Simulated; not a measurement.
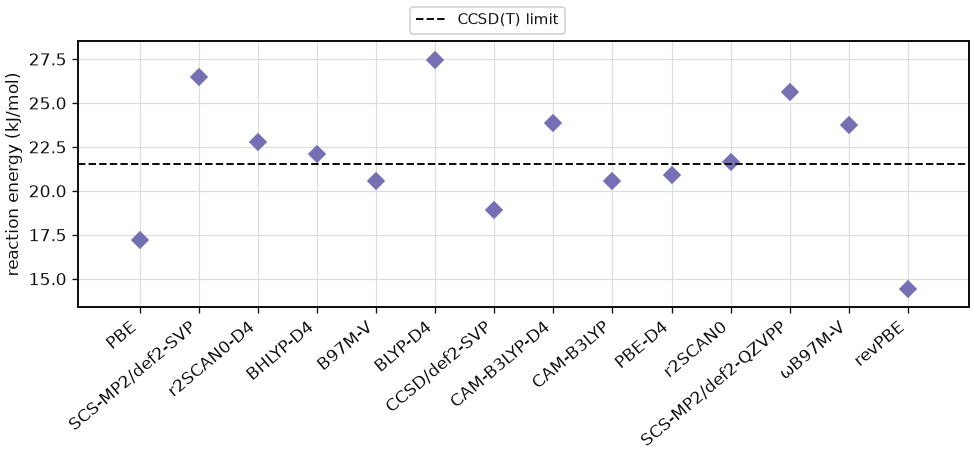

Electronic reaction energy of CH₆FGeNO ([NH2][GeH]([OH])[CH2]F) + H₂ ([H][H]) → CH₆FGeN ([NH2][GeH2][CH2]F) + H₂O (O) (SMILES in brackets) at several levels (functionals in def2-TZVPP unless a basis is named), isolated molecules at PBE0-D4 triple-zeta geometries, minima by their frequencies, no zero-point or thermal terms. The line is frozen-core CCSD(T) at the basis limit (MP2 extrapolated from triple and quadruple zeta, plus CCSD(T) less MP2 in a smaller set). No dispersion term is added to PBE, CAM-B3LYP, r2SCAN0 and revPBE. The distance of SCS-MP2/def2-SVP, CCSD/def2-SVP and SCS-MP2/def2-QZVPP to the limit includes basis error.

### What do zero-point energy and temperature add?

Zero-point change 14.1 kJ/mol; at 298.15 K and 1 bar the CCSD(T) limit plus thermal terms gives an enthalpy of reaction of 32.8 and a free energy of 26.2 kJ/mol (harmonic PBE0-D4 modes, ideal gas).

### Which level comes closest to the line (CCSD(T) limit), and which misses most?

Closest r2SCAN0 (21.7 kJ/mol), against 21.5 kJ/mol; farthest revPBE (14.4 kJ/mol).

Known limits of this run: no scalar relativity up to krypton; outer-core shells are correlated without core-valence functions, which makes the correlated values less sure; one conformer of each flexible molecule.
